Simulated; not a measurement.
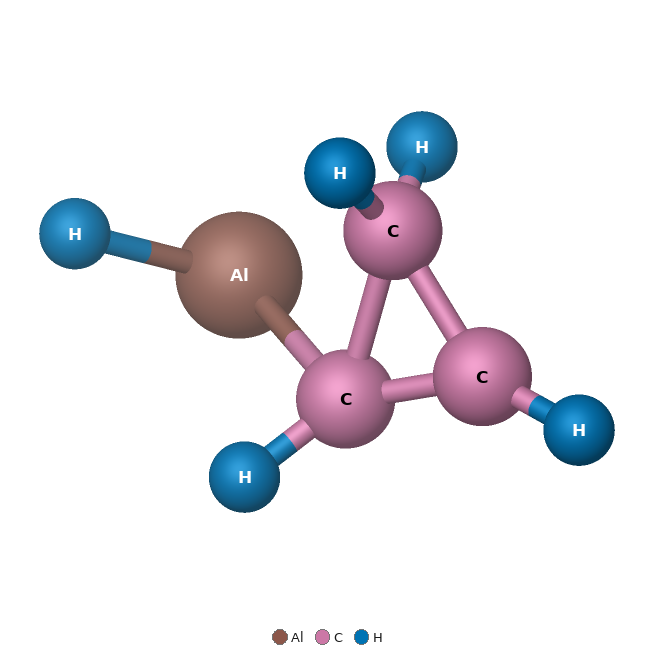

The geometry was computed by an optimisation with PBE0-D4/def2-TZVP. No frequency run is at hand to confirm it as a minimum. Method: RKS PBE0-D4/def2-TZVPP.

> Estimate the dispersion correction.

−14.5 kJ/mol.

> Estimate the HOMO energy (Kohn–Sham orbital).

−5.18 eV.

> Estimate the LUMO energy (Kohn–Sham orbital).

−1.90 eV.

Cost: the PBE0-D4/def2-TZVPP run behind this (9 atoms in its input) took 1.2 s of wall time on 2 threads of AMD EPYC 9R45. The host was shared, and the program was a development build.
